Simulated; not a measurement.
# Hcp Mg, size series (36 atoms): a short ab initio trajectory, part 2 of 2

Wanted: a short trajectory of hcp Mg, size series (36 atoms) with its pair distributions.

Kohn-Sham DFT, LDA, PAW (set soft_2), plane waves.

So far. Step 2 (Dynamics started at 400 K): Over the second half of 144 fs the temperature averages 254 K, rising from about 184 to 270 K (means over the first and last quarter of that half). The conserved energy stays within 0.029 meV/atom, peak to peak. The atoms reach a mean square displacement of 0.059 Å² at the end; the farthest move is 0.48 Å. The mean temperature of 254 K lies well off the 400 K of the input, so the thermostat hasn't yet brought the run to equilibrium.

### 4. Single point at the last frame

The last frame is solved once more, with the analyses that the dynamics left out.

input.yaml reads:

```yaml
crystal:
  lattice:
    - [9.627, 0.0, 0.0]
    - [-4.8135, 8.33723, 0.0]
    - [0.0, 0.0, 10.422]
  atoms:
    - { symbol: Mg, position: [0.03234, 0.03134, 0.00179] }
    - { symbol: Mg, position: [0.11435, 0.21824, 0.26061] }
    - { symbol: Mg, position: [0.99763, 0.00957, 0.50376] }
    - { symbol: Mg, position: [0.13323, 0.23011, 0.73706] }
    [... 26 atom lines left out ...]
    - { symbol: Mg, position: [0.65471, 0.33511, 0.52997] }
    - { symbol: Mg, position: [0.78716, 0.53196, 0.74681] }
    - { symbol: Mg, position: [0.6364, 0.63629, 0.98592] }
    - { symbol: Mg, position: [0.76671, 0.87661, 0.2614] }
    - { symbol: Mg, position: [0.6552, 0.65985, 0.48946] }
    - { symbol: Mg, position: [0.76807, 0.88583, 0.74776] }
kpoints:
  mp_grid: { grid: [2, 2, 2] }
hamiltonian:
  xc: lda
scf:
  occupations: { method: fermi_dirac, width: 0.1 }
output:
  forces: true
  stress: true
  populations: intrinsic
  dos:
    method: { smearing: { sigma: 0.08 } }
    de: 0.1
    projected: { site_lists: { Mg: [Mg] } }
  eigenvalues: true
  write_density: true
  write_potential: true
  volumetric_format: npy
```

On the command line:

```
$ dft run input.yaml --threads 8 --pin off --max-ram 15872MiB --backend cpu --events-out ev --progress --plain --runs-dir out
```

What it wrote:

```text
[...]
Crystal: 36 atoms, lattice volume = 836.496 Å³
Basis set: ecut = 420 eV, 16349 PW (Γ)
Bands: 216, of which v1, the nominal top of the filled ones, is band 180 counted from 1 (179 counted from 0)
Symmetry: 1 space group operations
[...]
k-points: 8
[...]
SCF iter   1: F=—  HF=-68454.596262 eV  |F-HF|=—  |Δ(HF+E_count)|=         —  Δρ=6.28e-3  dr2=1.50e-1  ethr=1.77e-3  ⟨swp⟩=8.6  Hψ=6894  notcnv=0  defer=18
[...]
SCF iter   7: F=-68454.454881 eV  HF=-68454.454881 eV  |F-HF|=5.72e-8  |Δ(HF+E_count)|=   9.33e-8  Δρ=2.34e-6  dr2=6.70e-8  ethr=2.78e-11  ⟨swp⟩=14.1  Hψ=12489  notcnv=0
SCF 1 converged in 7 iterations: F = -68454.454881 eV  dr2 = 6.70e-8
[...]
SCF converged after 7 iterations
Free energy (F): -68454.454881 eV
[...]
Internal energy: -68453.803277 eV  (E = F + TS)
E sigma→0 (E₀):  -68454.129079 eV
Entropy (-TS):   -0.651605 eV (-18.100 meV/atom)
Fermi energy:    5.304821 eV
[...]
--- Forces (eV/Å), atoms counted from 1 ---
  atom   1  Mg    -0.41028719    -0.70534075    -0.12215295
  atom   2  Mg    -0.42351096     0.25092685    -0.17001802
  atom   3  Mg     0.01888078    -0.31027870     0.03396543
  atom   4  Mg    -0.06523453    -0.44023347     0.25706224
  atom   5  Mg    -0.41965213    -0.01428260     0.36351344
  atom   6  Mg     0.43157383    -0.16734457     0.22736823
  atom   7  Mg     0.15432091     0.28099325    -0.50764395
  atom   8  Mg    -0.43789143     0.84990277    -0.29343403
  atom   9  Mg     0.01887244     0.05165727     0.15902869
  atom  10  Mg    -0.25456090    -0.17241114     0.12121441
  atom  11  Mg    -0.26272589    -0.37802531     0.29980565
  atom  12  Mg    -0.35494510    -0.24172173    -0.18552714
  atom  13  Mg     0.58595248     0.12787499    -0.02716688
  atom  14  Mg     0.51975463    -0.02803037    -0.14551262
[...]
atom  35  Mg     0.23576945     0.04369606     0.26798253
  atom  36  Mg     0.50594926     0.05314200     0.09760951
  max |Σ_I F_I| component: 1.31e-5 eV/Å
--- Stress (GPa, compression-positive) ---
       -1.420239       0.110519      -0.038159
        0.110519      -1.304407       0.020308
       -0.038159       0.020308      -1.302123
  P = ⅓ Tr σ = -1.3423 GPa (-13.423 kbar)
--- Band table (eV; the first three rows and the last of 8) ---
[...]
--- intrinsic populations: 36 sites ---
  site symbol       q [e]
     0     Mg      9.9395
     1     Mg      9.9323
     2     Mg      9.9097
[...]
35     Mg      9.9389
  spilling = 0.006400 (of n_electrons = 360.000000)
```

Elapsed: 17 s, on 8 threads of Arm Neoverse V2, shared host; peak memory 4.8 GiB.

Numbers from this run:

| Quantity | Value |
| --- | --- |
| free energy | -68454.4549 eV |
| free energy per atom | -1901.5126 eV/atom |
| SCF cycles | 7 |
| pressure | -1.342 GPa |
| r.m.s. force component | 0.3089 eV/Å |
| longest force | 1 eV/Å |
| Fermi energy | 5.305 eV |
| levels partly filled by over 2 per cent | 68 |
| spilling of the projection | 0.0064 |

Length of the force by element:

| element | coordination | atoms | mean length of the force (eV/Å) | spread | least | most |
| --- | --- | --- | --- | --- | --- | --- |
| Mg | all | 36 | 0.502 | 0.186 | 0.151 | 1.00 |

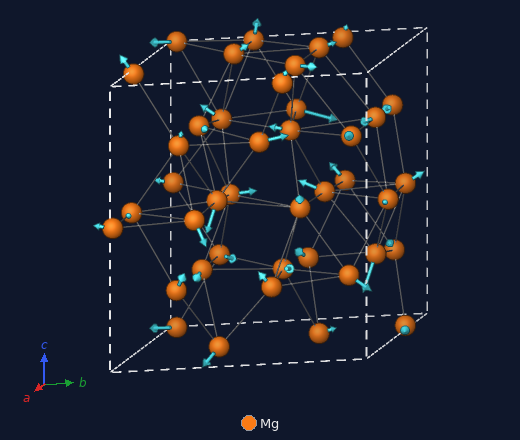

Forces as arrows; the longest in the cell is 1.00 eV/Å. Some periodic images of atoms are drawn too.

States in the cell by windows of 1 eV, zero at the Fermi level; the larger projections on atomic orbitals stand beside the total:

| from (eV) | to (eV) | total | Mg s |
| --- | --- | --- | --- |
| -14 | -7 | 0.0 | 0.0 |
| -7 | -6 | 3.9 | 3.8 |
| -6 | -5 | 5.1 | 5.1 |
| -5 | -4 | 9.4 | 9.2 |
| -4 | -3 | 11.9 | 10.9 |
| -3 | -2 | 10.9 | 9.1 |
| -2 | -1 | 14.7 | 8.5 |
| -1 | 0 | 17.4 | 6.0 |
| 0 | 1 | 16.1 | 6.1 |
| 1 | 2 | 16.8 | 3.5 |

The curve was stored every 0.10 eV, coarse against its broadening of 0.08 eV, so these counts are rough.

The stored curve holds about 73 of the 360 electrons; the rest, give or take the few that broadening carries across the Fermi level, lie in deeper levels below its range.

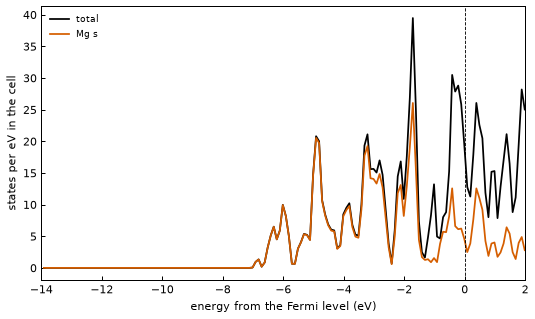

Total and projected density of states, with the broadening of the input.

The levels nearest the highest filled one (over half full), pooled over k-points and spins:

| level less the highest filled one (eV) | occupation |
| --- | --- |
| -0.0455 | 1.24 |
| -0.0372 | 1.2 |
| -0.0283 | 1.16 |
| -0.0025 | 1.03 |
| -0.0013 | 1.02 |
| 0 | 1.02 |
| 0.0278 | 0.878 |
| 0.0361 | 0.838 |
| 0.0423 | 0.808 |
| 0.0912 | 0.587 |
| 0.0982 | 0.558 |
| 0.121 | 0.473 |

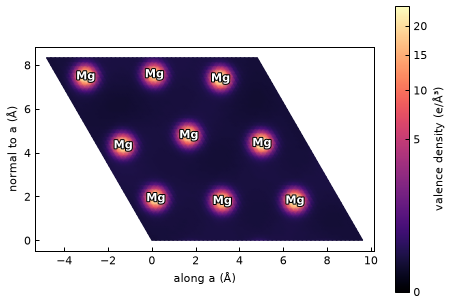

Valence density in the ab plane at fractional z = 0.747, with atoms of Mg within 0.2 Å of it. It is the smooth field of the valence electrons, not physical close to the nuclei. The colour scale is stretched toward low values.

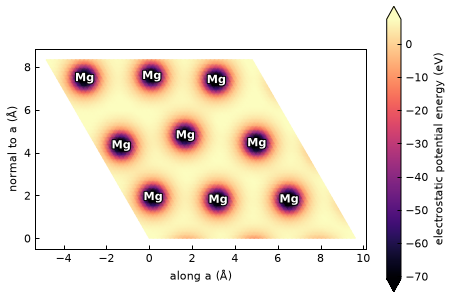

Electrostatic potential energy in the ab plane at fractional z = 0.747, with atoms of Mg within 0.2 Å of it. With pseudopotentials it is smooth inside the atoms' cores, unlike the true potential.

The surroundings of Mg8, which bears the longest force, nearest first, numbered as they follow in the input and with coordinates relative to it.

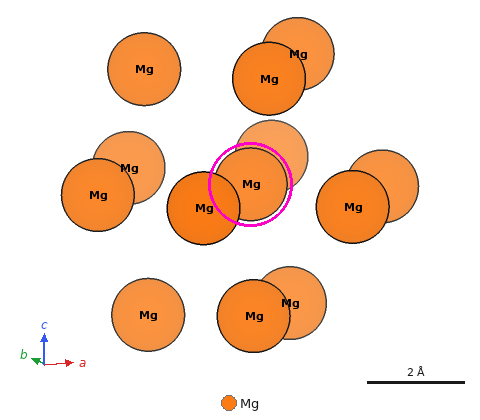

The atoms of the table, within 3.7 Å (arrows a, b, c point along x, y, z); some may hide others; the central atom is ringed.

| atom | x | y | z | distance (Å) | bonds | Fx | Fy | Fz (eV/Å) |
| --- | --- | --- | --- | --- | --- | --- | --- | --- |
| Mg8 | 0.00 | 0.00 | 0.00 | 0.00 | 12 | -0.44 | 0.85 | -0.29 |
| Mg4 | 1.49 | -2.41 | -0.20 | 2.84 | 12 | -0.07 | -0.44 | 0.26 |
| Mg5 | -0.08 | -1.59 | 2.44 | 2.92 | 12 | -0.42 | -0.01 | 0.36 |
| Mg7 | -0.43 | -1.63 | -2.53 | 3.04 | 12 | 0.15 | 0.28 | -0.51 |
| Mg20 | 3.00 | 0.47 | -0.23 | 3.04 | 12 | -0.03 | -0.41 | 0.05 |
| Mg28 | -1.78 | -2.52 | -0.08 | 3.09 | 12 | -0.07 | 0.02 | 0.18 |
| Mg21 | 1.37 | 1.16 | 2.53 | 3.10 | 12 | -0.06 | 0.25 | 0.08 |
| Mg9 | -1.94 | 1.26 | 2.33 | 3.28 | 12 | 0.02 | 0.05 | 0.16 |
| Mg23 | 1.25 | 1.33 | -2.73 | 3.29 | 12 | 0.09 | -0.52 | 0.22 |
| Mg32 | -3.29 | 0.10 | -0.10 | 3.30 | 12 | -0.17 | 0.56 | 0.13 |
| Mg24 | 1.43 | 3.24 | 0.08 | 3.54 | 12 | -0.36 | -0.39 | -0.19 |
| Mg12 | -1.71 | 3.15 | -0.02 | 3.58 | 12 | -0.35 | -0.24 | -0.19 |
| Mg11 | -1.82 | 1.37 | -2.86 | 3.65 | 12 | -0.26 | -0.38 | 0.30 |

The column of bonds counts only the pairs Mg-Mg within 3.88 Å; other neighbours, such as metal atoms beside each other in a compound, aren't counted, and periodic images can show an atom twice.

### 5. A changed input

The input is spoilt on purpose; the run shows how that looks.

This step: Kohn-Sham DFT, LDA+U, PAW (set soft_2), plane waves.

input.yaml, the sections that differ from step 4:

```yaml
hamiltonian:
  xc: lda
  hubbard: { sites: [{ species: Mg, l: f, u_eff: 4.0 }] }
scf:
  occupations: { method: fermi_dirac, width: 0.1 }
  max_iter: 50
output:
  forces: true
# crystal, kpoints: as in step 4
```

What it wrote:

```text
Error: inconsistent input (hamiltonian.hubbard.sites[].l, hamiltonian.hubbard.sites[].shell): the file of Mg doesn't list 4f, and it can't be added: PBE doesn't bind the shell 4f of the free atom, whose level lies at +1.07 eV. Type an atom or ion with it (hamiltonian.pseudopotentials.projection_atoms), take another file or name another shell
```

Wall time 0.07 s (8 threads); peak memory 0.12 GiB.

The program refused the input before any cycle.

The program's message: “Error: inconsistent input (hamiltonian.hubbard.sites[].l, hamiltonian.hubbard.sites[].shell): the file of Mg doesn't list 4f, and it can't be added: PBE doesn't bind the shell 4f of the free atom, who …”

The fault in the input: a U on a shell that isn't there (hamiltonian.hubbard = {"sites": [{"species": "Mg", "l": "f", "u_eff": 4.0}]}). The fix is to take out hamiltonian.hubbard.

### 6. What came out

| Quantity | Value |
| --- | --- |
| mean temperature, second half | 253.5 K |
| temperature swing, second half | 43.8 K |
| mean pressure, second half | -0.7191 GPa |
| slope of the conserved energy against time, by least squares | 0.0677 meV/atom/ps |
| free energy per atom | -1901.5126 eV/atom |
| density | 1.737 g/cm³ |
| pressure | -1.342 GPa |
| r.m.s. force component | 0.3089 eV/Å |
| wall time of the 2 DFT runs | 83 s |

In words: Over the second half of 144 fs the temperature averages 254 K, rising from about 184 to 270 K (means over the first and last quarter of that half). The conserved energy stays within 0.029 meV/atom, peak to peak. The mean temperature of 254 K lies well off the 400 K of the input, so the thermostat hasn't yet brought the run to equilibrium. The run spans 0.14 ps, too short for its means to be equilibrium values. By these cutoffs all Mg atoms have 12 bonded neighbours. 68 levels are partly filled, by over 2 % (on the run's k-points), as in a metal.

What to keep in mind: The dynamics ran on a 1×1×1 mesh and the single point on 2×2×2, so their forces and energies differ by that too. The pressure of a single frame lacks the kinetic term, about 0.15 GPa here.

[Logs are printed without paths, hosts, clocks, repeated set-up lines and the standing remarks that a program may print on its own settings, such as how far it seeks lower states.]

[Hosts, paths, dates, database ids (printed as entryN), source tags and the programs' standing remarks are cut or masked in the printed files.]
